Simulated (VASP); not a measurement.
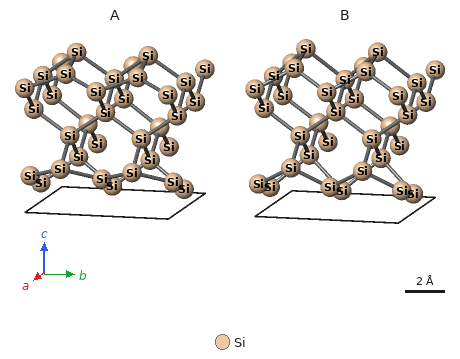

Two geometries of a slab of composition Si, drawn at one scale. One is the start of a relaxation, the other its converged end. The picture is a ball-and-stick view of the 1 × 2 repeat of the cell, outlined in the plane, without the vacuum, seen slightly off an axis.

Theory: VASP, Kohn-Sham DFT of a periodic cell, PBE, VASP PAW PBE potentials, recommended. Settings: plane-wave cutoff 230 eV; k-point mesh 4 × 7 × 1; occupations gaussian; smearing width 0.03 eV; no spin polarisation.

Which geometry has the lower energy?

Answer. Structure A is the relaxed one. The run lets the atoms move in a fixed cell. The largest moves relative to the layer's centre, 0.51 Å, are those of Si atoms. The cell doesn't change. Near-neighbour distances that change, for instance: Si–Si 3.335 → 2.944 Å, Si–Si 2.651 → 2.412 Å, Si–Si 2.497 → 2.347 Å, Si–Si 2.366 → 2.417 Å. Among the angles between lasting bonds that change: Si–Si–Si 90.7° → 76.4°, Si–Si–Si 93.6° → 106.5°, Si–Si–Si 114.3° → 123.8°. The energy falls by 1.231 eV per cell of the calculation in 29 geometry steps. Largest force component: 1.1 eV/Å at the start, 0.0065 eV/Å at the end.

The PBE relaxation behind this (12 atoms in its input) needed 12 min of wall time on 4 MPI ranks of Intel Xeon Platinum 8488C (Sapphire Rapids). Command: `mpirun -np 4 vasp_std > vasp.out`. The host was shared with other jobs, which can slow a run.
